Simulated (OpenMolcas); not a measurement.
**C2H6Cl2Sn (dimethyltin dichloride): a chain of runs**

We compute a single-point energy (singlet C2H6Cl2Sn, HF/ANO-RCC-VDZ), then the energy (singlet C2H6Cl2Sn, CASSCF(10,10)/ANO-RCC-VDZ), then the energy (singlet C2H6Cl2Sn, CASPT2(10,10)/ANO-RCC-VDZ), then the energy (triplet C2H6Cl2Sn, CASPT2(10,10)/ANO-RCC-VDZ) of C2H6Cl2Sn. 

Program for the calculation: OpenMolcas 26.06.

### 1 Starting point

The species is C2H6Cl2Sn (11 atoms), meant as a singlet with charge 0. SMILES: `[CH3][Sn]([CH3])([Cl])[Cl]`. The shape comes from GFN2-xTB, which is rough for such elements, and wasn't checked as a minimum.

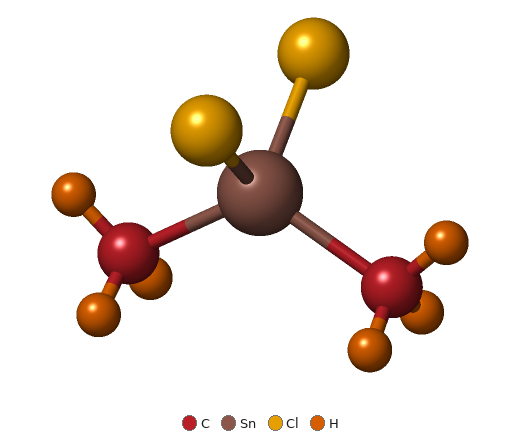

The structure, seen from a chosen angle (carbon red, tin brown, chlorine amber, hydrogen orange).

### 2 The energy at HF/ANO-RCC-VDZ (DKH2, RICD fitting) (run 1)

step1.inp

```
&gateway
  coord
  11
  bohr
  C     -3.65017609     0.65123742     0.53195790
  Sn     0.30371678     0.78769454    -0.83047794
  C      3.19520562    -1.82224400     0.70339386
  Cl     0.22342232     0.26161368    -5.20525061
  Cl     1.78046216     4.89429618    -0.22822222
  H     -3.67935346     1.03230069     2.54264540
  H     -4.71652964     2.08372541    -0.47076857
  H     -4.42579528    -1.20256501     0.14395934
  H      4.97702839    -1.41226792    -0.21937831
  H      3.36403376    -1.52472552     2.72154577
  H      2.62796653    -3.74906545     0.31059539
  basis = ANO-RCC-VDZ
  group = NoSym
  ricd

&seward

&scf
  prorbitals = 0
```

Run with:

```sh
$ export MOLCAS_MEM=1860
$ pymolcas step1.inp > step1.log
```

Standard output, shortened:

```text
--- Start Module: gateway ---
[...]
--- Stop Module: gateway /rc=_RC_ALL_IS_WELL_ ---
[...]
--- Start Module: seward ---
[...]
      Basis functions           87
--- Stop Module: seward /rc=_RC_ALL_IS_WELL_ ---
[...]
--- Start Module: scf ---
[...]
       Convergence after  10 Iterations
[...]
::    Total SCF energy                              -7173.5891784047
[...]
      Total spin, S                                     0.0000000000
[...]
      Total electronic charge=  102.000000
      Total            charge=   -0.000000
[...]
      Dipole Moment (debye):
      Origin of the operator (angstrom)=    0.2386    0.6158   -0.6490
                   X= -1.4274E+00               Y= -3.6464E+00               Z=  3.8395E+00           Total=  5.4841E+00
      Quadrupole Moment (debye*angstrom):
[...]
--- Stop Module: scf /rc=_RC_ALL_IS_WELL_ ---
[...]
```

Wall time 9.9 s (1 thread of Arm Neoverse V1, shared host); peak memory 0.33 GiB.

### 3 A single-point energy at CASSCF(10,10)/ANO-RCC-VDZ (DKH2, RICD fitting) (run 2)

step2.inp

```
>>> EXPORT MOLCAS_PRINT=2
&GATEWAY
Coord
11
bohr
C     -3.65017609     0.65123742     0.53195790
Sn     0.30371678     0.78769454    -0.83047794
C      3.19520562    -1.82224400     0.70339386
Cl     0.22342232     0.26161368    -5.20525061
Cl     1.78046216     4.89429618    -0.22822222
H     -3.67935346     1.03230069     2.54264540
H     -4.71652964     2.08372541    -0.47076857
H     -4.42579528    -1.20256501     0.14395934
H      4.97702839    -1.41226792    -0.21937831
H      3.36403376    -1.52472552     2.72154577
H      2.62796653    -3.74906545     0.31059539
Basis=ANO-RCC-VDZ
Group=NoSym
RICD
&SEWARD
&RASSCF
FileOrb=$CurrDir/step1.ScfOrb
Spin=1
Nactel=10 0 0
Inactive=46
Ras2=10
OrbListing=Nothing
OrbAppear=Compact
```

Run with:

```sh
$ export MOLCAS_MEM=1860
$ pymolcas step2.inp > step2.log
```

Standard output, shortened:

```text
--- Start Module: gateway ---
[...]
--- Stop Module: gateway /rc=_RC_ALL_IS_WELL_ ---
[...]
--- Start Module: seward ---
[...]
      Basis functions           87
--- Stop Module: seward /rc=_RC_ALL_IS_WELL_ ---
[...]
--- Start Module: rasscf ---
[...]
      Number of active orbitals                 10
[...]
      Spin quantum number                      0.0
[...]
      Active orbitals                           10
[...]
      Number of CSFs                         19404
[...]
      Number of root(s) required                 1
[...]
 ###    WARNING: Large orbital rotation.                                     ###
 ###############################################################################
      Molecular orbital  54 of symmetry 1 MO space 2  weight is    0.003817
[...]
 ###    WARNING: Large orbital rotation.                                     ###
 ###############################################################################
      Molecular orbital  61 of symmetry 1 MO space 3  weight is    0.206757
[...]
      Convergence after 30 iterations
[...]
      printout of CI-coefficients larger than  0.05 for root  1
      energy=   -7173.652611
      conf/sym  1111111111     Coeff  Weight
             1  2222200000  -0.96934 0.93962
            32  2222000200   0.05501 0.00303
            41  2222000002   0.09800 0.00960
            54  222ud00u0d  -0.10017 0.01003
           116  2220200002   0.06021 0.00363
      Natural orbitals and occupation numbers for root  1
      sym 1:   1.988881   1.984765   1.977894   1.968354   1.956531   0.008029   0.020254   0.022852   0.017897   0.054542
      ************************************************************************************************************************
      *                                                    Final results                                                     *
[...]
::    RASSCF root number  1 Total energy:  -7173.65261124
[...]
      Total electronic charge=  102.000000
      Total            charge=   -0.000000
[...]
      Dipole Moment (debye):
      Origin of the operator (angstrom)=    0.2386    0.6158   -0.6490
                   X= -1.3411E+00               Y= -3.4305E+00               Z=  3.5575E+00           Total=  5.1208E+00
      Quadrupole Moment (debye*angstrom):
[...]
--- Stop Module: rasscf /rc=_RC_ALL_IS_WELL_ ---
[...]
```

It took 23 s on 1 thread of Arm Neoverse V1, shared host; peak memory 0.33 GiB.

Run 3 isn't shown in full; the table further down has it.

### 4 The triplet: the energy at CASPT2(10,10)/ANO-RCC-VDZ (DKH2, RICD fitting, ipea shift 0.25 Eh, pt2 variant SS) (run 4)

step4.input

```
>>> EXPORT MOLCAS_PRINT=2
&GATEWAY
Coord
11
angstrom
C       -1.931590       0.344620       0.281500
Sn       0.160720       0.416830      -0.439470
C        1.690830      -0.964290       0.372220
Cl       0.118230       0.138440      -2.754500
Cl       0.942180       2.589950      -0.120770
H       -1.947030       0.546270       1.345510
H       -2.495880       1.102660      -0.249120
H       -2.342030      -0.636370       0.076180
H        2.633730      -0.747340      -0.116090
H        1.780170      -0.806850       1.440180
H        1.390660      -1.983920       0.164360
Basis=ANO-RCC-VDZ
Group=NoSym
RICD
&SEWARD
&RASSCF
FileOrb=$CurrDir/step2.RasOrb
Spin=3
Nactel=10 0 0
Inactive=46
Ras2=10
OrbListing=Nothing
OrbAppear=Compact
&CASPT2
Imaginary=0.2
```

Run with:

```sh
$ export MOLCAS_MEM=1860
$ pymolcas step4.input > step4.log
```

Standard output, shortened:

```text
--- Start Module: gateway ---
[...]
--- Stop Module: gateway /rc=_RC_ALL_IS_WELL_ ---
[...]
      Basis functions           87
[...]
--- Start Module: rasscf ---
[...]
      Number of active orbitals                 10
[...]
      Spin quantum number                      1.0
[...]
      Active orbitals                           10
[...]
      Number of CSFs                         29700
[...]
      Number of root(s) required                 1
[...]
      Convergence after 32 iterations
[...]
      printout of CI-coefficients larger than  0.05 for root  1
      energy=   -7173.434837
      conf/sym  1111111111     Coeff  Weight
             5  2222u0000u   0.94788 0.89847
             8  222u200u00  -0.19795 0.03918
            22  u22220u000   0.10022 0.01004
            43  222ud0u00u  -0.05347 0.00286
           474  222u000u02  -0.06036 0.00364
      Natural orbitals and occupation numbers for root  1
      sym 1:   1.968062   1.989158   1.981056   1.927951   1.052624   0.008341   0.039762   0.057940   0.023062   0.952044
      ************************************************************************************************************************
      *                                                    Final results                                                     *
[...]
::    RASSCF root number  1 Total energy:  -7173.43483746
[...]
      Total electronic charge=  102.000000
      Total            charge=   -0.000000
[...]
      Dipole Moment (debye):
      Origin of the operator (angstrom)=    0.2386    0.6158   -0.6490
                   X= -1.8125E+00               Y= -4.7462E+00               Z=  4.1071E+00           Total=  6.5330E+00
      Quadrupole Moment (debye*angstrom):
[...]
--- Stop Module: rasscf /rc=_RC_ALL_IS_WELL_ ---
[...]
--- Start Module: caspt2 ---
[...]
      E2 (Variational):          -0.2745038153
      Total energy:           -7173.7093412771
[...]
      Reference weight:           0.89236
[...]
::    CASPT2 Root  1     Total energy:  -7173.70934128
[...]
--- Stop Module: caspt2 /rc=_RC_ALL_IS_WELL_ ---
[...]
```

Wall time 36 s (1 thread of Arm Neoverse V1, shared host); peak memory 0.33 GiB.

### 5 All runs side by side

```tsv
run	level	active rule	inactive	number of roots	partner	energy (Eh)	dipole moment (D) of the reference	wall time
1	HF/ANO-RCC-VDZ (DKH2, RICD fitting)	–	–	–	base	-7173.589178	5.48	9.9 s
2	CASSCF(10,10)/ANO-RCC-VDZ (DKH2, RICD fitting)	frontier window	46	1	base	-7173.652611	5.12	23 s
3	CASPT2(10,10)/ANO-RCC-VDZ (DKH2, RICD fitting, ipea shift 0.25 Eh, pt2 variant SS)	frontier window	46	1	base	-7173.913532	5.12	22 s
4	CASPT2(10,10)/ANO-RCC-VDZ (DKH2, RICD fitting, ipea shift 0.25 Eh, pt2 variant SS)	frontier window	46	1	triplet	-7173.709341	6.53	36 s
```

### 6 Outcome

```
                                        quantity           value
                           triplet: total energy  -7173.70934 Eh
         triplet: dipole moment (CASSCF density)          6.53 D
vertical energy of the triplet above the singlet        5.556 eV
```

In words: At this shape the triplet lies 5.56 eV (128 kcal/mol) above the singlet. Below the HF energy at the same shape and in the same basis (ANO-RCC-VDZ): CASSCF(10,10) -63.4 mEh; CASPT2(10,10) -324.4 mEh. Active-space methods hold only the correlation inside their space unless a perturbation or CI step follows. All runs together took 90 s, the longest 36 s.
